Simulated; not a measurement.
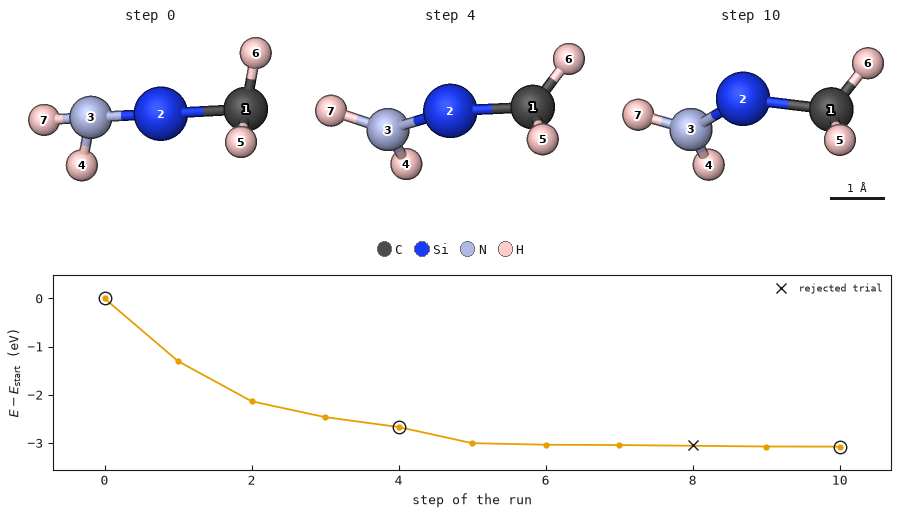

Frames of a relaxation of CH4NSi (charge +1), marked on the history of the run. The picture is a ball-and-stick view, seen from a free direction.

All numbers below come from an electronic-structure code, RKS PBE-D4/def2-SVP. Set-up: force threshold 0.03 eV/Å; at most 250 steps.

Describe the path.

Answer. H4 moves most after the best rigid fit: 0.61 Å. By element the largest moves are H 0.61 Å, Si 0.59 Å, C 0.27 Å, N 0.24 Å. Among the contacts that change: Si2–N3 1.501 → 1.665 Å, C1–Si2 1.824 → 1.742 Å, N3–H7 1.003 → 1.029 Å, C1–H5 1.094 → 1.110 Å. Among the angles between lasting bonds that change: Si2–N3–H7 179.9° → 123.2°, H4–N3–H7 66.0° → 113.6°, C1–Si2–N3 179.9° → 137.4°. The energy falls by 3.074 eV in 9 accepted moves (10 points after the start). The largest force component goes from 7.5 to 0.019 eV/Å. The line search rejected the trial step at point 8 of the run, counted from 0. Cost: 18 s on 2 threads of Intel Xeon Platinum 8259CL @ 2.50GHz (shared host). From step 0 to 4: H4 moves most (0.65 Å), energy −2.667 eV. From step 4 to 10: Si2 moves most (0.27 Å), energy −0.406 eV.
